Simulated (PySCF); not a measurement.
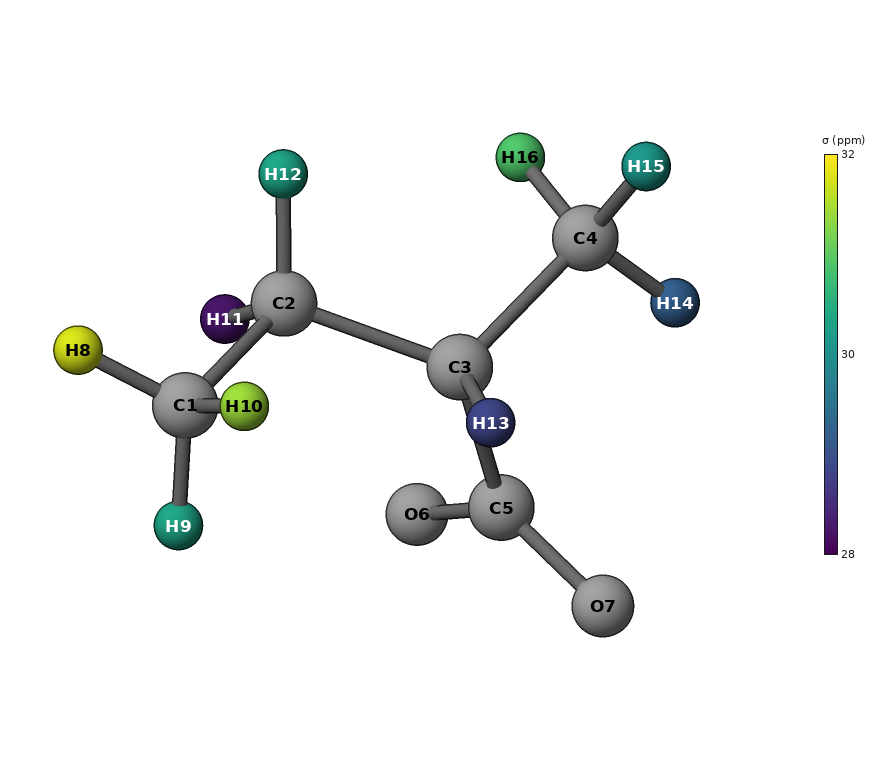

Atoms are coloured by their isotropic NMR shieldings (H only, the others grey). Charge −1, singlet. Geometry: a frame of a GFN2-xTB molecular-dynamics simulation, not a minimum. Method: GIAO PBE0/pcSseg-1 NMR shielding, non-relativistic, gas phase (PySCF 2.14.0).

Q: Which H atom is the most shielded (lowest chemical shift)?

A: H8 (31.74 ppm).

Q: Which H atom is the least shielded (highest chemical shift)?

A: H11 (28.24 ppm).

Q: How wide is the range of H shifts?

A: 3.50 ppm.

List the isotropic NMR shieldings of the H atoms.

```tsv
atom	σ (ppm)
H8	31.74
H9	30.34
H10	31.42
H11	28.24
H12	30.32
H13	28.86
H14	29.20
H15	30.13
H16	30.89
```

Cost: the PBE0/pcSseg-1 NMR shielding run behind this (16 atoms in its input) took 51 s on one thread (processor not recorded).
